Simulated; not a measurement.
# BeMo3: one candidate structure, part 2 of 3

Aim: relax BeMo3 from this start, Ni3Sn (D0_19) type (P6_3/mmc, No. 194), and see where it ends.

DFT PBE, scalar-relativistic, plane waves, PAW. Earlier steps stand in the parts before.

### Step 3. Coarse relaxation

Changes to input.yaml since step 2:

```diff
@@ -27 +27,6 @@
   eigenvalues: true
+relax:
+  adjacent_minimum: "off"
+  f_tol: 0.04
+  max_steps: 70
+  cell: { stress_tol: 0.4 }
```

Started as:

```bash
> dft run input.yaml --threads 1 --pin off --max-ram 2560MiB --backend cpu --events-out ev --progress --plain --runs-dir out
```

The program printed:

```text
Warning: RAYON_NUM_THREADS=1 ignored (pool sized by the plan → 1); use --threads N
Engine: dft, x86_64-unknown-linux-gnu
Pseudopotentials: kind: paw
Pseudopotential: Be, paw, valence charge 2, recommended cutoff 420 eV (normal), Be.paw
Pseudopotential: Mo, paw, valence charge 14, recommended cutoff 420 eV (normal), Mo.paw
Functional definition: PBE
  parameter kappa = 0.804
  parameter beta = 0.06672455060314922
  exchange = pbe_x(kappa = kappa, mu = beta*pi^2/3)
  correlation = pbe_c(beta = beta)
Crystal: 8 atoms, lattice volume = 115.332 Å³
Basis set: ecut = 420 eV, 2277 PW (Γ), exchange–correlation on 80×80×60 points (8 copies of the dense FFT grid, shifted against one another)
Bands: 53, of which v1, the nominal top of the filled ones, is band 44 counted from 1 (43 counted from 0)
Symmetry: 24 space group operations
Space group: P63/mmc (ITA 194), of the structure as read, at distance tolerance 4.9e-5 Å
k-points: 21 of 144
Non-local potential: Be, projectors of the file, l = 0: 2, l = 1: 2, l = 2: 1
Non-local potential: Mo, projectors of the file, l = 0: 3, l = 1: 2, l = 2: 2, l = 3: 1
PAW form: soft (Blöchl's): semilocal exchange-correlation on the pseudo side does not see the compensation charge
PAW one-centre angular grid: Be, 110 points (default); XC on 64 Gauss nodes
PAW one-centre angular grid: Mo, 590 points (default); XC on 64 Gauss nodes
Initial density: superposition of atomic densities (neutral atoms: chi_scale 0, normalization atom), corrected by the library's trained network
Initial wavefunctions: pseudopotential atomic-orbital guess
Functional: x = pbe(κ = 0.804, μ = 0.2195149727645171), c = pbe(β = 0.06672455060314922)
SCF iter   1: F=—  HF=-29920.059133 eV  |F-HF|=—  |Δ(HF+E_count)|=         —  Δρ=9.00e-3  dr2=1.29e-1  ethr=1.77e-3  ⟨swp⟩=5.8  Hψ=3803  notcnv=0
preconditioner: auto → Kerker (q_TF=auto, 2.608 Å⁻¹)  [metal: Δε(μ)=0.039 eV  Ē_g=4.046 eV  σ=0.100 eV  W_gap=0.21  n_scr=26 (ndim 8)  ℏωp=21.9 eV  f_vac=0.000  D(μ)=7.24/eV (n_scr^D=70)]
SCF iter   2: F=—  HF=-29920.039929 eV  |F-HF|=—  |Δ(HF+E_count)|=   1.92e-2  Δρ=4.81e-3  dr2=4.33e-2  ethr=1.46e-4  ⟨swp⟩=1.0  Hψ=1281  notcnv=0
SCF iter   3: F=—  HF=-29920.030251 eV  |F-HF|=—  |Δ(HF+E_count)|=   9.68e-3  Δρ=6.02e-4  dr2=3.81e-4  ethr=4.91e-5  ⟨swp⟩=2.0  Hψ=1462  notcnv=0
SCF iter   4: F=—  HF=-29920.030177 eV  |F-HF|=—  |Δ(HF+E_count)|=   7.42e-5  Δρ=1.66e-4  dr2=2.99e-5  ethr=4.33e-7  ⟨swp⟩=2.1  Hψ=1491  notcnv=0
SCF iter   5: F=—  HF=-29920.030016 eV  |F-HF|=—  |Δ(HF+E_count)|=   1.61e-4  Δρ=3.62e-5  dr2=1.27e-6  ethr=3.39e-8  ⟨swp⟩=2.0  Hψ=1346  notcnv=0
SCF iter   6: F=-29920.030016 eV  HF=-29920.030016 eV  |F-HF|=3.06e-9  |Δ(HF+E_count)|=   1.38e-7  Δρ=5.55e-6  dr2=2.59e-8  ethr=1.14e-10  ⟨swp⟩=8.9  Hψ=4622  notcnv=0
SCF 1 converged in 6 iterations: F = -29920.030016 eV  dr2 = 2.59e-8
relax step   1: F+E_penalty+E_count = -29920.03001576 eV  Δ(F+E_penalty+E_count) = +0.000e0 eV  max|allowed force component| = 6.607e-1 eV/Å  Δτ_max = 0.0000 Å  P = -1.919 GPa  Ω = 115.332 Å³  (6 SCF iters, dr2 threshold 1.00e-7 eV, accepted)
Crystal: 8 atoms, lattice volume = 112.923 Å³
Basis set: ecut = 420 eV, 2217 PW (Γ), exchange–correlation on 80×80×60 points (8 copies of the dense FFT grid, shifted against one another)
Initial density: handed on by an earlier stage of this run
Initial wavefunctions: those handed on with the density
iter 1 solved again at ethr=2.10e-4 eV; its pass at ethr=3.10e-3 eV (dr2=1.85e-1 eV) is discarded
SCF iter   1: F=—  HF=-29920.156260 eV  |F-HF|=—  |Δ(HF+E_count)|=         —  Δρ=1.36e-2  dr2=1.88e-1  ethr=2.10e-4  ⟨swp⟩=1.0  Hψ=5878  notcnv=0
preconditioner: auto → Kerker (q_TF=auto, 2.617 Å⁻¹)  [metal: Δε(μ)=0.042 eV  Ē_g=4.248 eV  σ=0.100 eV  W_gap=0.23  n_scr=26 (ndim 8)  ℏωp=22.1 eV  f_vac=0.000  D(μ)=3.01/eV (n_scr^D=20)]
SCF iter   2: F=—  HF=-29920.132176 eV  |F-HF|=—  |Δ(HF+E_count)|=   2.41e-2  Δρ=7.89e-3  dr2=7.18e-2  ethr=2.10e-4  ⟨swp⟩=1.0  Hψ=1114  notcnv=0
SCF iter   3: F=—  HF=-29920.117243 eV  |F-HF|=—  |Δ(HF+E_count)|=   1.49e-2  Δρ=8.32e-4  dr2=5.59e-4  ethr=8.16e-5  ⟨swp⟩=2.0  Hψ=1508  notcnv=0
SCF iter   4: F=—  HF=-29920.116970 eV  |F-HF|=—  |Δ(HF+E_count)|=   2.72e-4  Δρ=1.74e-4  dr2=3.36e-5  ethr=6.35e-7  ⟨swp⟩=2.5  Hψ=1764  notcnv=0
SCF iter   5: F=—  HF=-29920.116965 eV  |F-HF|=—  |Δ(HF+E_count)|=   5.08e-6  Δρ=3.16e-5  dr2=8.63e-7  ethr=3.82e-8  ⟨swp⟩=2.0  Hψ=1448  notcnv=0
SCF iter   6: F=-29920.116965 eV  HF=-29920.116965 eV  |F-HF|=4.50e-9  |Δ(HF+E_count)|=   4.96e-8  Δρ=4.53e-6  dr2=1.83e-8  ethr=9.09e-10  ⟨swp⟩=6.4  Hψ=3959  notcnv=0
SCF 2 converged in 6 iterations: F = -29920.116965 eV  dr2 = 1.83e-8
relax step   2: F+E_penalty+E_count = -29920.11696535 eV  Δ(F+E_penalty+E_count) = -8.695e-2 eV  max|allowed force component| = 7.334e-1 eV/Å  Δτ_max = 0.0564 Å  P = +4.677 GPa  Ω = 112.923 Å³  energy of the carried Pulay correction = +6.319e-4 eV  (6 SCF iters, dr2 threshold 8.00e-7 eV, accepted)
Crystal: 8 atoms, lattice volume = 115.984 Å³
iter 1 solved again at ethr=3.93e-5 eV; its pass at ethr=3.10e-3 eV (dr2=3.46e-2 eV) is discarded
SCF iter   1: F=—  HF=-29920.192107 eV  |F-HF|=—  |Δ(HF+E_count)|=         —  Δρ=5.61e-3  dr2=3.28e-2  ethr=3.93e-5  ⟨swp⟩=1.0  Hψ=4971  notcnv=0
preconditioner: auto → Kerker (q_TF=auto, 2.606 Å⁻¹)  [metal: Δε(μ)=0.030 eV  Ē_g=4.081 eV  σ=0.100 eV  W_gap=0.16  n_scr=26 (ndim 8)  ℏωp=21.8 eV  f_vac=0.000  D(μ)=5.21/eV (n_scr^D=46)]
SCF iter   2: F=—  HF=-29920.189032 eV  |F-HF|=—  |Δ(HF+E_count)|=   3.07e-3  Δρ=3.23e-3  dr2=1.23e-2  ethr=3.73e-5  ⟨swp⟩=1.1  Hψ=1117  notcnv=0
SCF iter   3: F=—  HF=-29920.186994 eV  |F-HF|=—  |Δ(HF+E_count)|=   2.04e-3  Δρ=3.30e-4  dr2=1.07e-4  ethr=1.40e-5  ⟨swp⟩=2.0  Hψ=1516  notcnv=0
SCF iter   4: F=—  HF=-29920.186750 eV  |F-HF|=—  |Δ(HF+E_count)|=   2.44e-4  Δρ=6.45e-5  dr2=4.44e-6  ethr=1.21e-7  ⟨swp⟩=2.3  Hψ=1693  notcnv=0
iter 5 did not close the SCF: its close was put off for the readings that it lacked (scf_convergence_deferred on its scf_iter line)
SCF iter   5: F=-29920.186749 eV  HF=-29920.186749 eV  |F-HF|=4.59e-8  |Δ(HF+E_count)|=   7.50e-7  Δρ=1.47e-5  dr2=2.02e-7  ethr=5.04e-9  ⟨swp⟩=2.0  Hψ=1500  notcnv=0
SCF iter   6: F=-29920.186749 eV  HF=-29920.186749 eV  |F-HF|=6.98e-10  |Δ(HF+E_count)|=   2.24e-8  Δρ=2.22e-6  dr2=4.31e-9  ethr=2.29e-10  ⟨swp⟩=2.6  Hψ=3494  notcnv=0
SCF 3 converged in 6 iterations: F = -29920.186749 eV  dr2 = 4.31e-9
relax step   3: F+E_penalty+E_count = -29920.18674886 eV  Δ(F+E_penalty+E_count) = -6.978e-2 eV  max|allowed force component| = 1.568e-1 eV/Å  Δτ_max = 0.0251 Å  P = -2.587 GPa  Ω = 115.984 Å³  energy of the carried Pulay correction = -1.686e-4 eV  (6 SCF iters, dr2 threshold 8.00e-7 eV, accepted)
Crystal: 8 atoms, lattice volume = 114.435 Å³
iter 1 solved again at ethr=1.81e-6 eV; its pass at ethr=3.10e-3 eV (dr2=1.59e-3 eV) is discarded
SCF iter   1: F=—  HF=-29920.199538 eV  |F-HF|=—  |Δ(HF+E_count)|=         —  Δρ=1.02e-3  dr2=1.61e-3  ethr=1.81e-6  ⟨swp⟩=1.4  Hψ=4870  notcnv=0
preconditioner: auto → Kerker (q_TF=auto, 2.611 Å⁻¹)  [metal: Δε(μ)=0.017 eV  Ē_g=4.144 eV  σ=0.100 eV  W_gap=0.10  n_scr=26 (ndim 8)  ℏωp=22.0 eV  f_vac=0.000  D(μ)=4.73/eV (n_scr^D=44)]
SCF iter   2: F=—  HF=-29920.199289 eV  |F-HF|=—  |Δ(HF+E_count)|=   2.49e-4  Δρ=6.19e-4  dr2=5.99e-4  ethr=1.81e-6  ⟨swp⟩=1.3  Hψ=1146  notcnv=0
SCF iter   3: F=—  HF=-29920.198938 eV  |F-HF|=—  |Δ(HF+E_count)|=   3.51e-4  Δρ=5.71e-5  dr2=3.06e-6  ethr=6.81e-7  ⟨swp⟩=2.0  Hψ=1534  notcnv=0
iter 4 did not close the SCF: its close was put off for the readings that it lacked (scf_convergence_deferred on its scf_iter line)
SCF iter   4: F=-29920.198937 eV  HF=-29920.198937 eV  |F-HF|=2.67e-7  |Δ(HF+E_count)|=   8.50e-7  Δρ=1.84e-5  dr2=4.13e-7  ethr=3.48e-9  ⟨swp⟩=2.0  Hψ=1919  notcnv=0
iter 5 did not close the SCF: its close was put off for the readings that it lacked (scf_convergence_deferred on its scf_iter line)
SCF iter   5: F=-29920.198937 eV  HF=-29920.198937 eV  |F-HF|=1.75e-8  |Δ(HF+E_count)|=   1.15e-7  Δρ=4.79e-6  dr2=2.85e-8  ethr=4.69e-10  ⟨swp⟩=2.0  Hψ=1534  notcnv=0
SCF iter   6: F=-29920.198937 eV  HF=-29920.198937 eV  |F-HF|=8.15e-10  |Δ(HF+E_count)|=   7.32e-9  Δρ=1.20e-6  dr2=1.70e-9  ethr=3.23e-11  ⟨swp⟩=1.0  Hψ=3086  notcnv=0
SCF 4 converged in 6 iterations: F = -29920.198937 eV  dr2 = 1.70e-9
relax step   4: F+E_penalty+E_count = -29920.19893698 eV  Δ(F+E_penalty+E_count) = -1.219e-2 eV  max|allowed force component| = 5.258e-2 eV/Å  Δτ_max = 0.0013 Å  P = +0.333 GPa  Ω = 114.435 Å³  energy of the carried Pulay correction = +2.338e-4 eV  (6 SCF iters, dr2 threshold 8.00e-7 eV, accepted)
Crystal: 8 atoms, lattice volume = 114.670 Å³
iter 1 solved again at ethr=4.98e-7 eV; its pass at ethr=3.10e-3 eV (dr2=4.38e-4 eV) is discarded
SCF iter   1: F=—  HF=-29920.200127 eV  |F-HF|=—  |Δ(HF+E_count)|=         —  Δρ=6.10e-4  dr2=4.76e-4  ethr=4.98e-7  ⟨swp⟩=2.2  Hψ=4515  notcnv=0
preconditioner: auto → Kerker (q_TF=auto, 2.611 Å⁻¹)  [metal: Δε(μ)=0.027 eV  Ē_g=4.139 eV  σ=0.100 eV  W_gap=0.15  n_scr=26 (ndim 8)  ℏωp=21.9 eV  f_vac=0.000  D(μ)=4.48/eV (n_scr^D=26)]
SCF iter   2: F=—  HF=-29920.199845 eV  |F-HF|=—  |Δ(HF+E_count)|=   2.82e-4  Δρ=3.40e-4  dr2=1.51e-4  ethr=4.98e-7  ⟨swp⟩=1.2  Hψ=1119  notcnv=0
SCF iter   3: F=—  HF=-29920.199813 eV  |F-HF|=—  |Δ(HF+E_count)|=   3.18e-5  Δρ=4.68e-5  dr2=5.06e-6  ethr=1.72e-7  ⟨swp⟩=2.0  Hψ=1521  notcnv=0
iter 4 did not close the SCF: its close was put off for the readings that it lacked (scf_convergence_deferred on its scf_iter line)
SCF iter   4: F=-29920.199812 eV  HF=-29920.199812 eV  |F-HF|=3.34e-8  |Δ(HF+E_count)|=   1.19e-6  Δρ=1.46e-5  dr2=1.34e-7  ethr=5.74e-9  ⟨swp⟩=2.0  Hψ=1528  notcnv=0
iter 5 did not close the SCF: its close was put off for the readings that it lacked (scf_convergence_deferred on its scf_iter line)
SCF iter   5: F=-29920.199812 eV  HF=-29920.199812 eV  |F-HF|=8.00e-10  |Δ(HF+E_count)|=   1.69e-8  Δρ=2.51e-6  dr2=4.79e-9  ethr=1.52e-10  ⟨swp⟩=2.1  Hψ=1555  notcnv=0
SCF iter   6: F=-29920.199812 eV  HF=-29920.199812 eV  |F-HF|=7.28e-11  |Δ(HF+E_count)|=  6.77e-10  Δρ=4.92e-7  dr2=2.13e-10  ethr=5.44e-12  ⟨swp⟩=1.0  Hψ=3022  notcnv=0
SCF 5 converged in 6 iterations: F = -29920.199812 eV  dr2 = 2.13e-10
relax step   5: F+E_penalty+E_count = -29920.19981189 eV  Δ(F+E_penalty+E_count) = -8.749e-4 eV  max|allowed force component| = 6.219e-4 eV/Å  Δτ_max = 0.0026 Å  P = -0.005 GPa  Ω = 114.670 Å³  energy of the carried Pulay correction = +1.725e-4 eV  (6 SCF iters, dr2 threshold 8.00e-7 eV, accepted)
Basis set: ecut = 420 eV, 2217 PW (Γ), exchange–correlation on 80×80×64 points (8 copies of the dense FFT grid, shifted against one another)
Initial wavefunctions: pseudopotential atomic-orbital guess (no wavefunctions were taken with the density)
iter 1 solved again at ethr=2.17e-7 eV; its pass at ethr=3.10e-3 eV (dr2=1.91e-4 eV) is discarded
SCF iter   1: F=—  HF=-29920.199661 eV  |F-HF|=—  |Δ(HF+E_count)|=         —  Δρ=1.04e-4  dr2=8.57e-7  ethr=2.17e-7  ⟨swp⟩=3.0  Hψ=6487  notcnv=0
preconditioner: auto → Kerker (q_TF=auto, 2.611 Å⁻¹)  [metal: Δε(μ)=0.028 eV  Ē_g=4.140 eV  σ=0.100 eV  W_gap=0.15  n_scr=26 (ndim 8)  ℏωp=21.9 eV  f_vac=0.000  D(μ)=4.52/eV (n_scr^D=26)]
SCF iter   2: F=—  HF=-29920.199658 eV  |F-HF|=—  |Δ(HF+E_count)|=   3.25e-6  Δρ=5.30e-5  dr2=2.10e-7  ethr=9.74e-10  ⟨swp⟩=2.1  Hψ=1732  notcnv=0
iter 3 did not close the SCF: its close was put off for the readings that it lacked (scf_convergence_deferred on its scf_iter line)
SCF iter   3: F=-29920.199661 eV  HF=-29920.199661 eV  |F-HF|=3.78e-9  |Δ(HF+E_count)|=   3.47e-6  Δρ=2.66e-6  dr2=1.56e-9  ethr=2.39e-10  ⟨swp⟩=3.0  Hψ=2147  notcnv=0
iter 4 did not close the SCF: its close was put off for the readings that it lacked (scf_convergence_deferred on its scf_iter line)
SCF iter   4: F=-29920.199661 eV  HF=-29920.199661 eV  |F-HF|=7.28e-12  |Δ(HF+E_count)|=   3.93e-9  Δρ=2.11e-7  dr2=1.95e-11  ethr=1.78e-12  ⟨swp⟩=2.0  Hψ=1533  notcnv=0
iter 5 did not close the SCF: its close was put off for the readings that it lacked (scf_convergence_deferred on its scf_iter line)
SCF iter   5: F=-29920.199661 eV  HF=-29920.199661 eV  |F-HF|=7.28e-12  |Δ(HF+E_count)|=  1.46e-11  Δρ=3.99e-8  dr2=9.20e-13  ethr=1.00e-12  ⟨swp⟩=1.0  Hψ=1113  notcnv=0
iter 6 did not close the SCF: its close was put off for the readings that it lacked (scf_convergence_deferred on its scf_iter line)
SCF iter   6: F=-29920.199661 eV  HF=-29920.199661 eV  |F-HF|=7.28e-12  |Δ(HF+E_count)|=  7.28e-12  Δρ=7.93e-9  dr2=9.79e-14  ethr=1.00e-12  ⟨swp⟩=1.0  Hψ=1113  notcnv=0
SCF iter   7: F=-29920.199661 eV  HF=-29920.199661 eV  |F-HF|=0.00e0  |Δ(HF+E_count)|=  7.28e-12  Δρ=1.87e-9  dr2=3.62e-15  ethr=1.00e-12  ⟨swp⟩=1.0  Hψ=2310  notcnv=0
SCF 6 converged in 7 iterations: F = -29920.199661 eV  dr2 = 3.62e-15
relax step   6: F+E_penalty+E_count = -29920.19966118 eV  Δ(F+E_penalty+E_count) = +1.507e-4 eV  max|allowed force component| = 6.009e-4 eV/Å  Δτ_max = 0.0000 Å  P = -0.004 GPa  Ω = 114.670 Å³  stress off target by 1.07e-2 GPa  SCF on the basis re-selected at this cell (its energy is not comparable with the rows above)  (7 SCF iters)
basis re-selected at this cell: Δ(F+E_penalty+E_count) = +1.507e-4 eV, ΔP = +0.001 GPa vs the last step (what re-selecting the basis moved, of the pressure what is left beyond the Pulay correction that the steps carried, after the strain that the cell walked since its last selection, with what the two solves' SCF thresholds leave and, on support functions, any second-order correction that the steps lacked; it is no measure of the basis error at this ecutwfc). The dense FFT grid was sized anew with the basis: this SCF ran on 40×40×32 points, the steps before it on 40×40×30, so part of this shift can come from that change (see relax.cell in the input reference). This SCF's stress stands 1.07e-2 GPa from its target on what of the cell is left free (relax.cell.stress_tol is 4.00e-1 GPa) and its largest allowed force component is 6.01e-4 eV/Å (relax.f_tol is 4.00e-2 eV/Å): within both
SCF converged after 7 iterations
Free energy (F): -29920.199661 eV
Harris-Foulkes:  -29920.199661 eV  (|F-HF|=0.00e0)
Internal energy: -29920.177070 eV  (E = F + TS)
E sigma→0 (E₀):  -29920.188366 eV
Entropy (-TS):   -0.022591 eV (-2.824 meV/atom)
Fermi energy:    17.867831 eV
--- Per-component energies (eV) ---
  E_band       = -507.272494
  E_kinetic    = 2688.651166
  E_local      = -5966.145598  (includes V_loc(G=0)·N_el)
  E_nonlocal   = 869.897788
  E_hartree    = 2091.724118
  E_xc         = -1139.383189
  E_vxc        = -1414.284737  (∫ρ·V_xc dr)
  E_paw        = -19328.263364  (= ΣΔE_a)
  E_vpaw       = -868.839609  (= ΣTr[D̂ρ^β])
  E_aug_tail   = 0.000257  (compensation charges beyond the density's cutoff)
  E_ewald      = -9136.658248
  E_smearing   = -0.022591  (= −TS)
  E_closure    = 0.000000  (closes the sum)
  Σ components = -29920.199661   (vs F -29920.199661, Δ=0.00e0)
--- Forces (eV/Å), atoms counted from 1 ---
  atom   1  Be     0.00000000    -0.00000000     0.00000000
  atom   2  Be    -0.00000000     0.00000000     0.00000000
  atom   3  Mo    -0.00000000    -0.00060087     0.00000000
  atom   4  Mo     0.00052037    -0.00030044     0.00000000
  atom   5  Mo     0.00052037     0.00030044     0.00000000
  atom   6  Mo     0.00000000     0.00060087     0.00000000
  atom   7  Mo    -0.00052037     0.00030044     0.00000000
  atom   8  Mo    -0.00052037    -0.00030044     0.00000000
  max |Σ_I F_I| component: 1.05e-17 eV/Å
--- Stress (GPa, compression-positive) ---
       -0.010720       0.000000       0.000000
       -0.000000      -0.010720       0.000000
        0.000000       0.000000       0.009543
  P = ⅓ Tr σ = -0.0040 GPa (-0.040 kbar)
--- Band table (eV; the first three rows and the last of 21) ---
  k-point 0: bands = ["-42.9271", "-42.7018", "-42.6748", "-42.6748", "-42.5658", "-42.5658", "-17.7708", "-17.5162", "-17.4859", "-17.2212", "-17.2212", "-17.1342", "-17.1342", "-17.0183", "-17.0183", "-16.6601", "-16.4310", "-16.4310", "-16.2957", "-16.2807", "-16.2492", "-16.2492", "-16.2407", "-16.2407", "10.4977", "12.5227", "12.9084", "13.2578", "13.8659", "14.2103", "14.2103", "14.5887", "14.5887", "15.2532", "15.2532", "16.2325", "16.3572", "16.3572", "16.9755", "17.0841", "17.1708", "17.1708", "17.4372", "17.4372", "18.0349", "19.5190", "19.5190", "19.7477", "19.7477", "20.2157", "20.2157", "20.4971", "20.4971"]
  k-point 1: bands = ["-42.8946", "-42.7353", "-42.6589", "-42.6589", "-42.5818", "-42.5818", "-17.7511", "-17.6255", "-17.3624", "-17.3624", "-17.2436", "-17.2377", "-17.2377", "-16.7688", "-16.7688", "-16.6082", "-16.4465", "-16.4285", "-16.4285", "-16.3505", "-16.2523", "-16.2523", "-16.2340", "-16.2340", "11.0526", "11.9508", "12.9860", "13.5847", "14.2291", "14.2291", "14.3348", "14.4538", "14.4538", "15.1782", "15.3169", "15.3169", "15.6958", "15.6958", "16.9959", "17.5531", "17.5531", "17.6570", "18.5461", "18.5461", "18.6629", "19.2440", "19.2440", "19.3252", "19.3252", "19.7507", "20.1712", "20.1712", "20.3931"]
  k-point 2: bands = ["-42.8155", "-42.8155", "-42.6204", "-42.6204", "-42.6204", "-42.6204", "-17.6993", "-17.6993", "-17.3781", "-17.3781", "-17.3781", "-17.3781", "-16.8404", "-16.8404", "-16.5096", "-16.5096", "-16.5096", "-16.5096", "-16.4808", "-16.4808", "-16.2487", "-16.2487", "-16.2487", "-16.2487", "11.9662", "11.9662", "12.7250", "12.7250", "14.3197", "14.3197", "14.3197", "14.3197", "15.2162", "15.2162", "15.3255", "15.3255", "15.3255", "15.3255", "17.0580", "17.0580", "18.4160", "18.4160", "18.4160", "18.4160", "19.0749", "19.0749", "19.0749", "19.0749", "19.2471", "19.2471", "20.5745", "20.5745", "20.5745"]
  k-point 20: bands = ["-42.7408", "-42.7408", "-42.6968", "-42.6968", "-42.6206", "-42.6206", "-17.3077", "-17.3077", "-17.3024", "-17.3024", "-17.2663", "-17.2663", "-16.7889", "-16.7889", "-16.7652", "-16.7652", "-16.6100", "-16.6100", "-16.5421", "-16.5421", "-16.3948", "-16.3948", "-16.3840", "-16.3840", "13.3828", "13.3828", "13.5754", "13.5754", "14.2043", "14.2043", "14.8384", "14.8384", "15.4858", "15.4858", "15.5205", "15.5205", "15.7426", "15.7426", "15.8943", "15.8943", "16.5044", "16.5044", "17.8027", "17.8027", "17.8931", "17.8931", "19.0484", "19.0484", "19.1934", "19.1934", "20.4686", "20.4686", "20.5207"]
--- Relaxed structure (5 steps of the walk, 5 accepted, 1 SCFs on fresh bases) ---
  F+E_penalty+E_count = -29920.19966118 eV   max|allowed force component| = 6.009e-4 eV/Å   (the final SCF, on the basis selected at the relaxed cell)
  cell:  # Å, volume = 114.6697 Å³
    - [5.406307814031602, 2.2647287735182447e-36, 0.0]
    - [-2.703153907015801, 4.6819999076296845, 0.0]
    - [0.0, 0.0, 4.530190111028251]
  atoms:
    - { symbol: Be, position: [0.3333333333333333, 0.6666666666666667, 0.24999999999999997] }
    - { symbol: Be, position: [0.6666666666666667, 0.3333333333333333, 0.7499999999999999] }
    - { symbol: Mo, position: [0.8366871198944257, 0.6733742397888515, 0.24999999999999997] }
    - { symbol: Mo, position: [0.16331288010557427, 0.8366871198944257, 0.7499999999999999] }
    - { symbol: Mo, position: [0.32662576021114853, 0.16331288010557427, 0.24999999999999997] }
    - { symbol: Mo, position: [0.16331288010557427, 0.32662576021114853, 0.7499999999999999] }
    - { symbol: Mo, position: [0.8366871198944256, 0.16331288010557427, 0.24999999999999997] }
    - { symbol: Mo, position: [0.6733742397888516, 0.8366871198944257, 0.7499999999999999] }
```

It took 24 s on 1 thread of Intel Xeon 6975P-C (Granite Rapids), shared host; peak memory 0.48 GiB.

Relaxation path:

| step | energy from step 1 (eV/cell) | largest force component (eV/Å) | pressure (GPa) | volume (Å³) |
| --- | --- | --- | --- | --- |
| 1 | 0.0000 | 0.6607 | -1.92 | 115.33 |
| 2 | -0.0869 | 0.7334 | 4.68 | 112.92 |
| 3 | -0.1567 | 0.1568 | -2.59 | 115.98 |
| 4 | -0.1689 | 0.0526 | 0.33 | 114.43 |
| 5 | -0.1698 | 0.0006 | 0.00 | 114.67 |
| 6 | -0.1696 | 0.0006 | 0.00 | 114.67 |

Step 1 is the start. Step 6 repeats the geometry before it on a plane-wave basis chosen anew for that cell, so its energy need not be comparable with the rows above.

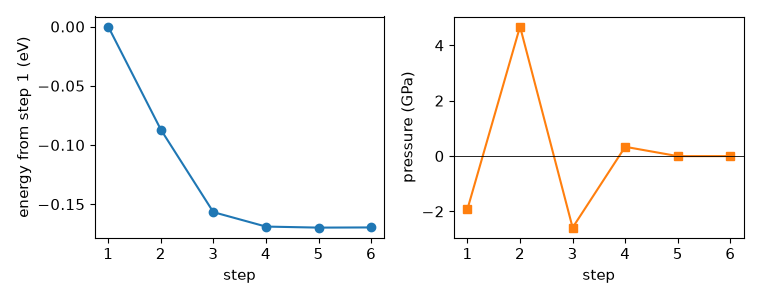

Energy and pressure along the relaxation.

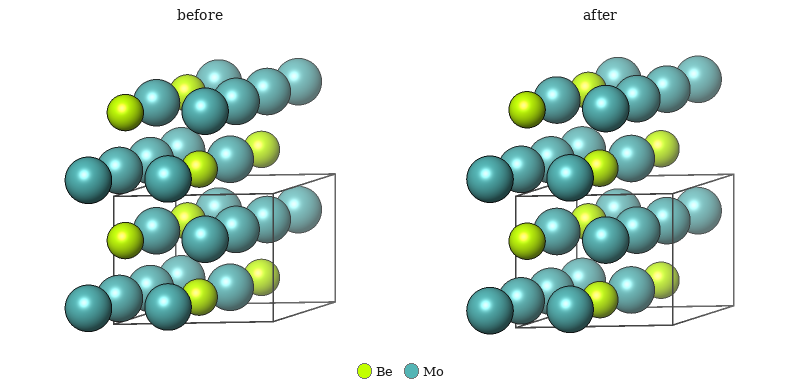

The structure before (left) and after (right) the relaxation, drawn at the same scale.

|  | before | after | change |
| --- | --- | --- | --- |
| a (Å) | 5.495 | 5.406 | -1.6 % |
| b (Å) | 5.495 | 5.406 | -1.6 % |
| c (Å) | 4.411 | 4.530 | +2.7 % |
| volume (Å³/atom) | 14.42 | 14.33 | -0.6 % |
| shortest distance (Å) | 2.715 | 2.649 | -2.4 % |
| space group (0.01 Å) | P6_3/mmc | P6_3/mmc | same |

The run keeps the 24 symmetry operations of the start, so it could not have lowered the symmetry.

(Continued in part 3 of 3.)
